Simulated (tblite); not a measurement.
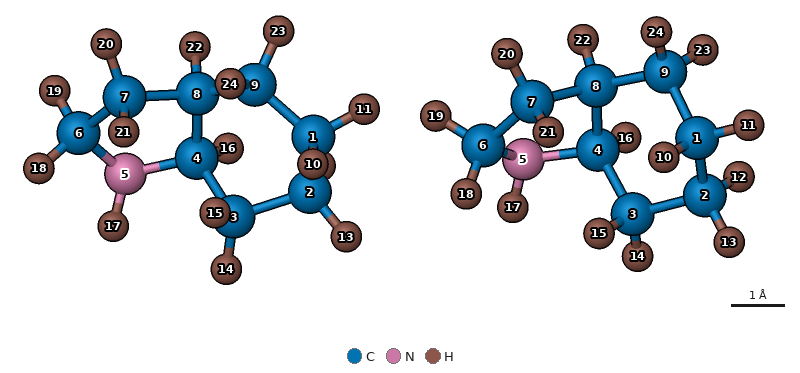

Two geometries of C8H15N, drawn at one scale. One is the start of a relaxation, the other its converged end. A ball-and-stick model, seen at a tilt.

Computed with GFN2-xTB geometry optimisation, gas phase (tblite 0.8.0). 

**Which one is relaxed?**

The right one is the relaxed one. The largest move after the best rigid fit is that of H24, 1.24 Å. Largest moves by element: H 1.24 Å, C 0.46 Å, N 0.29 Å. Near-neighbour distances that change, for instance: C8–C9 1.465 → 1.526 Å, C1–C9 1.485 → 1.526 Å, C1–C2 1.487 → 1.524 Å, C3–H15 1.129 → 1.092 Å. Bond angles that change, for instance: C2–C3–C4 102.6° → 111.1°, N5–C4–C8 109.7° → 101.5°, C4–C3–H14 115.4° → 109.1°. Groups turn about C8–C9 by about 50°, C1–C9 by about 50°, C3–C4 by about 25°. Over 132 geometry steps the energy falls by 1.035 eV. Cost: 0.83 s on 1 thread of Arm Neoverse V2, on a shared host.
